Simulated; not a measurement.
# Run report: PaN₂, band-structure calculation

The run: band-structure calculation of PaN₂ (Fm-3m, 3 atoms in the cell). Method and program: DFT PBEsol, scalar-relativistic, plane waves, PAW, spin-polarised.

The structure was built on a prototype by a generator; it need not be a known phase. Figures and captions count atoms from 1; the log counts them from 0 in places.

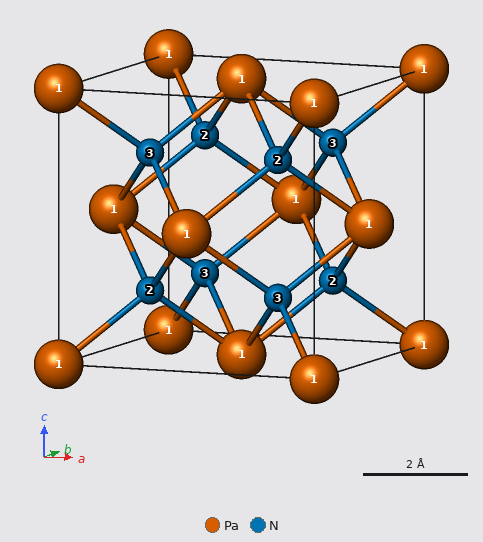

Figure 1. The input geometry (ball-and-stick view of the cell 4 times as large as that of the calculation, set on its symmetry axes, seen slightly off an axis; atoms are numbered from 1 in the order of the input).

**Summary**

| quantity | value |
| --- | --- |
| outcome | converged |
| space group (tolerance 0.01 Å) | Fm-3m (225) |
| electrons treated | 23 |
| free energy | −14227.9111 eV |
| Fermi energy | 14.540 eV |
| gap on the k-point mesh | none (metallic) |
| net moment of the cell | 0.00 μB |
| integrated absolute moment | 0.00 μB |
| pressure | 0.00 GPa |
| largest force (length of the vector) | under 0.001 eV/Å |
| hardware | 4 threads of Intel Xeon (Sapphire Rapids), 256 GiB of memory available, shared host |
| wall time | 4.9 s (CPU time 16 s) |
| peak memory | 0.51 GiB |

**Remarks**

The program warns: starting moments were lost or changed. Spin–orbit coupling is left out, which matters for Pa.

**Input**
```yaml
crystal:
  lattice:
    - [0.0, 2.6863308313, 2.6863308313]
    - [2.6863308313, 0.0, 2.6863308313]
    - [2.6863308313, 2.6863308313, 0.0]
  atoms:
    - { symbol: Pa, position: [0.0, 0.0, 0.0], spin: 0.05 }
    - { symbol: "N", position: [0.25, 0.25, 0.25] }
    - { symbol: "N", position: [0.75, 0.75, 0.75] }
basis:
  ecutwfc: 420
  ecutrho_ratio: 4
kpoints:
  mp_grid: { grid: [10, 10, 10] }
  band_path:
    path:
      - [[0.0, 0.0, 0.0], [0.5, 0.0, 0.5], [0.625, 0.25, 0.625]]
      - [[0.375, 0.375, 0.75], [0.0, 0.0, 0.0], [0.5, 0.5, 0.5], [0.5, 0.25, 0.75], [0.5, 0.0, 0.5]]
    npoints: 14
hamiltonian:
  xc: pbesol
scf:
  occupations: { method: gaussian, width: 0.05 }
  lower_state_search: "off"
  n_extra_bands: 18
output:
  forces: true
  stress: true
  eigenvalues: true
  populations: true
  hubbard: { sites: [{ species: Pa, l: f }] }
  dos: { projected: true, de: 0.02, nscf_kmesh: { grid: [15, 15, 15] } }
  bader: false
  write_density: true
  write_potential: true
  elf: true
  volumetric_format: npy
magnetization:
  spin_polarized: true
checkpoint:
  read: start.run
  write: ck
  compress: false
  write_wavefunctions: false
  write_every: 100000
```

Launched with:
```bash
dft run input.yaml --threads 4 --pin off --max-ram 4096MiB --backend cpu --events-out ev --progress --plain --runs-dir out
```

**What the program printed**
```
Pa: projections on atomic orbitals take those of the free atom [Xe 4f14 5d10] 5f2 6s2 6p6 6d1 7s2, of charge +0.00 (hamiltonian.pseudopotentials.projection_atoms); the dataset's partial waves leave at most 6.5e-5 of an orbital's norm unspanned inside its sphere
scf.n_extra_bands = 18 over 12 filled bands (N_el = 23.0): the run solves 30 bands
Engine: dft, x86_64-unknown-linux-gnu
Pseudopotentials: kind: paw
Pseudopotential: Pa, paw, valence charge 13, recommended cutoff 420 eV (normal), Pa.paw
Pseudopotential: N, paw, valence charge 5, recommended cutoff 420 eV (normal), N.paw
Functional definition: PBEsol
  exchange = pbesol_x
  correlation = pbesol_c
Crystal: 3 atoms, lattice volume = 38.771 Å³
Basis set: ecut = 420 eV, 749 PW (Γ), exchange–correlation on 54×54×54 points (8 copies of the dense FFT grid, shifted against one another)
Bands: 30, of which v1, the nominal top of the filled ones, is band 12 counted from 1 (11 counted from 0)
Symmetry: 48 space group operations
Space group: Fm-3m (ITA 225), of the structure as read, at distance tolerance 3.4e-5 Å
Magnetic group: BNS 225.116 (UNI 1618), of the structure as read, at distance tolerance 3.4e-5 Å
k-points: 47 of 1000
Non-local potential: Pa, projectors of the file, l = 0: 3, l = 1: 2, l = 2: 2, l = 3: 3
Non-local potential: N, projectors of the file, l = 0: 2, l = 1: 2, l = 2: 1
PAW form: soft (Blöchl's): semilocal exchange-correlation on the pseudo side does not see the compensation charge
PAW frozen core: Pa, regenerated for the run's functional, and the local potential with it (the file was generated under x = pbe(κ = 0.804, μ = 0.2195149727645171), c = pbe(β = 0.06672455060314922))
PAW frozen core: N, regenerated for the run's functional, and the local potential with it (the file was generated under x = pbe(κ = 0.804, μ = 0.2195149727645171), c = pbe(β = 0.06672455060314922))
PAW one-centre angular grid: Pa, 590 points (default); XC on 64 Gauss nodes
PAW one-centre angular grid: N, 110 points (default); XC on 64 Gauss nodes
Initial density: read from a saved state, or passed on in memory by an earlier SCF of this step, an earlier step, the calling program or the single point that the run made first
Stability of the state it starts from, as read at its close in the collinear treatment: not read negative (Ritz values of 1 − χ₀K, real part plus size of imaginary part, from 0.064 to 0.26, by its mixing steps under the symmetry group of the SCF that read it); its run was given moments
Starting moments: Σ|m| = 0.05 μB on 1 of 3 sites; this step starts from the density that it was given
Initial wavefunctions: pseudopotential atomic-orbital guess
Functional: x = pbesol(κ = 0.804, μ = 0.12345679012345678), c = pbesol(β = 0.046)
iter 1 solved again at ethr=1.88e-8 eV; its pass at ethr=3.10e-3 eV (dr2=4.32e-6 eV) is discarded
SCF iter   1: F=—  HF=-14227.911074 eV  |F-HF|=—  |Δ(HF+E_count)|=         —  Δρ=6.34e-7 (↑6.34e-7 ↓6.00e-7)  dr2=6.01e-10  dr2_m=2.64e-13  M=0.000 μB ∫|m|=0.000 μB  β_m=0.30  ethr=1.88e-8  ⟨swp⟩=3.7  Hψ=21748  notcnv=0
preconditioner: auto → Kerker (q_TF=auto, 2.501 Å⁻¹)  [metal: Δε(μ)=0.030 eV  Ē_g=17.987 eV  σ=0.050 eV  W_gap=0.33  n_scr=14 (ndim 8)  ℏωp=27.3 eV  f_vac=0.002  D(μ)=3.28/eV (n_scr^D=50)]
spin=Collinear: Kerker preconditioning applied to the charge; magnetization (m = ρ↑ − ρ↓) channel mixes plain (no charge-response kernel on spin).
SCF iter   2: F=-14227.911074 eV  HF=-14227.911074 eV  |F-HF|=3.13e-10  |Δ(HF+E_count)|=   3.34e-8  Δρ=5.16e-7 (↑4.79e-7 ↓5.16e-7)  dr2=4.32e-10  dr2_m=2.43e-13  M=0.000 μB ∫|m|=0.000 μB  ethr=2.61e-12  ⟨swp⟩=9.8  Hψ=13482  notcnv=0
WARN: the starting moments were not kept: the SCF closed with an absolute magnetisation of 1.1e-5 μB, where they sum to 0.05 μB in size (1 site). That is at most 0.1 of that sum. Measured as dr2_m measures the in/out step, that magnetisation stands 4.8e-11 eV from none, at or under the dr2_threshold of 1.0e-7 eV: it is no larger than a step whose dr2_m would equal this threshold. The system may hold no moment; this SCF shows only that its start led to no more than that. This SCF took its magnetisation from a saved state (the deck's checkpoint.read, a session's seed or a resume), or from the single point or search that the run made first, and not from the starting moments. Where the run's atoms have moved since that state, how it is taken is a key of its own (checkpoint.density_extrapolation: follow_atoms, where typed, takes the whole of its magnetisation to them with its atoms, but for some exceptions; the density_extrapolation keyword of a session's seed is the same key). To be rid of a resumed run's state, run its deck in a fresh run directory. To be rid of the state of a single point that the run made first, give starting moments in the input or, where a deck that gives them still makes one, type scf.lower_state_search: off. To try another start, run it without that state.
SCF 1 converged in 2 iterations: F = -14227.911074 eV  dr2 = 4.32e-10
  greatest PAW one-centre occupation: 0.986 electrons in one spin orbital (limit 2), on the Pa atom at site 0 (counted from 0), in its partial waves of l = 0
NSCF: frozen V_eff on 86 k-points
NSCF: frozen V_eff on 120 k-points
SCF converged after 2 iterations
Magnetization: 0.0000 μB (11.5000 up, 11.5000 down)
Absolute magnetization: 0.0000 μB (∫|ρ↑−ρ↓|, with the PAW one-centre terms)
Spin contamination: 0.0000 ħ² per cell (⟨S²⟩ above its minimum at these occupations)
Per-site moments (μB) at R_I (Å): [(6.230669578270258e-7, 0.9596526814360072), (4.9615037267009435e-6, 0.9596526814360073), (4.961503726664442e-6, 0.9596526814360072)]
Free energy (F): -14227.911074 eV
Harris-Foulkes:  -14227.911074 eV  (|F-HF|=3.13e-10)
Internal energy: -14227.906980 eV  (E = F + TS)
E sigma→0 (E₀):  -14227.909027 eV
Entropy (-TS):   -0.004095 eV (-1.365 meV/atom)
Fermi energy:    14.539691 eV
--- Per-component energies (eV) ---
  E_band       = 79.577362
  E_kinetic    = 511.221504
  E_local      = -645.595821  (includes V_loc(G=0)·N_el)
  E_nonlocal   = 279.153885
  E_hartree    = 203.091571
  E_xc         = -355.888557
  E_vxc        = -334.158758  (∫ρ·V_xc dr)
  E_paw        = -12522.115922  (= ΣΔE_a)
  E_vpaw       = -137.226675  (= ΣTr[D̂ρ^β])
  E_aug_tail   = 0.000187  (compensation charges beyond the density's cutoff)
  E_ewald      = -1697.987788
  E_core_change = 0.213960  (= ΣΔE_core)
  E_smearing   = -0.004095  (= −TS)
  E_closure    = 0.000000  (closes the sum)
  Σ components = -14227.911074   (vs F -14227.911074, Δ=0.00e0)
--- Forces (eV/Å), atoms counted from 1 ---
  atom   1  Pa     0.00000000     0.00000000     0.00000000
  atom   2  N      0.00000000     0.00000000     0.00000000
  atom   3  N     -0.00000000    -0.00000000    -0.00000000
  max |Σ_I F_I| component: 6.48e-17 eV/Å
--- Stress (GPa, compression-positive) ---
        0.000004      -0.000000      -0.000000
        0.000000       0.000004       0.000000
        0.000000      -0.000000       0.000004
  P = ⅓ Tr σ = 0.0000 GPa (0.000 kbar)
--- Band table (eV; the first three rows and the last of 94) ---
  k-point 0 ↑: bands = ["-25.6241", "-1.7388", "-1.7388", "-1.7388", "0.4818", "2.8590", "9.7548", "9.7548", "9.7548", "13.6423", "13.6423", "13.6423", "17.9374", "17.9374", "17.9374", "19.1270", "19.3105", "19.3105", "19.7526", "19.7526", "19.7526", "21.3330", "29.1399", "29.1399", "29.1399", "29.9655", "29.9655", "29.9655", "37.3962", "39.5881"]
  k-point 1 ↑: bands = ["-25.6127", "-2.2743", "-1.7712", "-1.7712", "1.0525", "2.7468", "9.8707", "9.8707", "10.1249", "13.5508", "13.5964", "13.5964", "17.8543", "17.8543", "17.9407", "19.0863", "19.0863", "19.1362", "19.5419", "20.1833", "20.1833", "21.6854", "28.2135", "28.7805", "28.7805", "30.0939", "30.3290", "30.3290", "38.0414", "39.1345"]
  k-point 2 ↑: bands = ["-25.5826", "-3.1595", "-1.8539", "-1.8539", "1.6749", "2.8964", "10.1634", "10.1634", "11.0164", "13.3886", "13.5052", "13.5052", "17.6900", "17.6900", "17.9493", "18.8704", "18.9747", "18.9747", "19.2939", "20.7161", "20.7161", "22.3941", "27.1378", "28.1463", "28.1463", "29.5833", "31.0989", "31.0989", "38.0127", "38.0127"]
  k-point 46 ↓: bands = ["-25.4620", "-4.1920", "-3.5686", "-2.5631", "3.1386", "4.3933", "10.2739", "11.9270", "13.4281", "13.5780", "13.6270", "14.0970", "17.0467", "17.5140", "17.5315", "18.0774", "18.2945", "18.4554", "20.0878", "21.0695", "21.8143", "24.3155", "24.7639", "26.0048", "29.0865", "31.6372", "31.7098", "32.1346", "33.7610", "35.8528"]
--- Löwdin populations: 3 sites ---
  site symbol       q [e]    m [muB]
     0     Pa     12.5562     0.0000
     1      N      5.1936     0.0000
     2      N      5.1936     0.0000
  spilling = 0.002460 (of n_electrons = 23.000000)
--- Occupation matrices: 1 shell (Löwdin-built; ε = 2.00e-2, provisional) ---
  Pa0 f_5F: site group Oh (m-3m)
  Pa0 f_5F up     Tr n = 0.8672  λ = 0.096 0.096 0.096 0.106 0.106 0.106 0.259  [6× z3 0.17 (T1u 0.50) T1u(0.50) | xyz 1.00 (A2u 1.00) A2u(1.00)]
  Pa0 f_5F dn     Tr n = 0.8672  λ = 0.096 0.096 0.096 0.106 0.106 0.106 0.259  [6× z3 0.17 (T1u 0.50) T1u(0.50) | xyz 1.00 (A2u 1.00) A2u(1.00)]
  Tr n, λ and their labels are of the run-group-symmetrised matrices; stabiliser: 96 of 96 elements of G0×{1,Θ} (closed), max defect 9.7e-7 at τ = 4.2e-3
```

**File populations.tsv**
```
# site	symbol	l	j	q_up	q_dn
# orbitals = lowdin
# n_electrons = 23.000000
# spilling = 0.002460
# projection_atom_Pa: [Xe 4f14 5d10] 5f2 6s2 6p6 6d1 7s2
0	Pa	0_6S	-	0.931971	0.931971
0	Pa	0_7S	-	0.219543	0.219543
0	Pa	1_6P	-	2.932487	2.932486
0	Pa	2_6D	-	1.326919	1.326919
0	Pa	3_5F	-	0.867205	0.867204
1	N	0_2S	-	0.719233	0.719233
1	N	1_2P	-	1.877563	1.877557
2	N	0_2S	-	0.719233	0.719233
2	N	1_2P	-	1.877563	1.877557
```

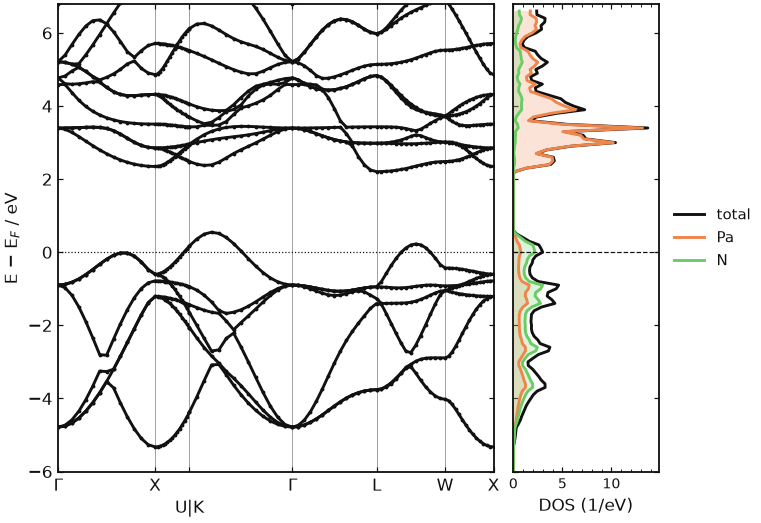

Figure 2. Band structure along Γ–X–U|K–Γ–L–W–X and density of states (projected on Löwdin-orthogonalised atomic shells), with energies from the Fermi level. Bands cross the Fermi level: a metal at this level of theory.

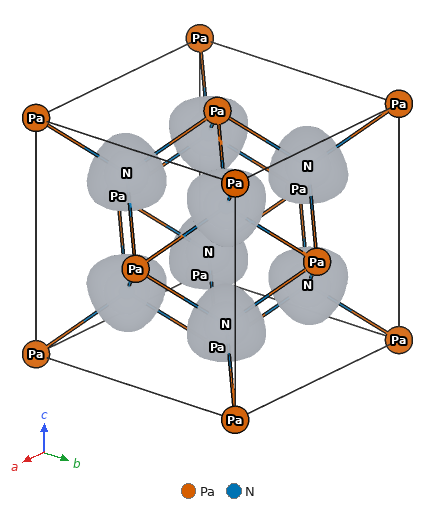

Figure 3. Isosurface of the electron localisation function at 0.75 (grey), seen at an oblique angle. Core shells and regions of very low density are left out. Sticks mark near contacts. The outline is the cell set on symmetry axes. Profiles from the grid: Pa–N (2.33 Å): the ELF peaks at about 0.80 in the valence shell of N, 0.6 Å from its nucleus, and drops to about 0.35 between the two atoms. In a PAW calculation such maps are meaningful between the atoms, not at the nuclei.

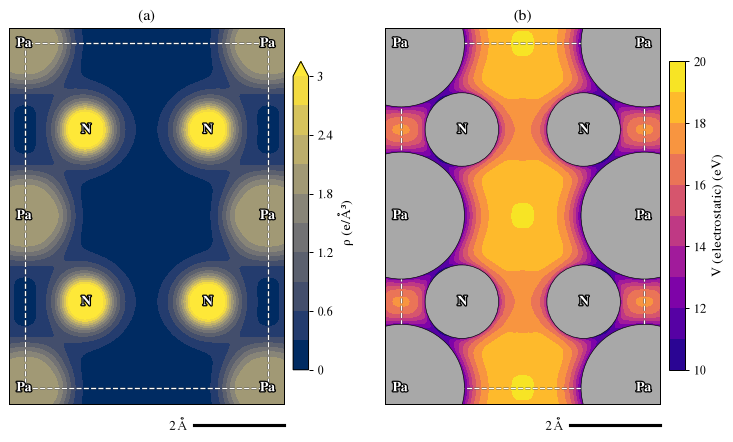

Figure 4. (a) valence electron density; (b) electrostatic potential (local pseudopotential plus Hartree) felt by an electron on the (011) plane of the conventional cell. Grey discs, where drawn, cover atomic cores. The plane passes through Pa and N nuclei. Pa–N (2.33 Å): ρ at the midpoint is about 0.69 e/Å³, with its minimum of 0.62 e/Å³ about 1.3 Å from Pa. Away from the nuclei the density in this plane falls to 0.03 e/Å³ at its lowest. Outside the cores the potential energy rises away from the atoms and is highest about 2.3 Å from the nearest atoms; outside the discs it spans about 9 eV, and its zero is arbitrary.
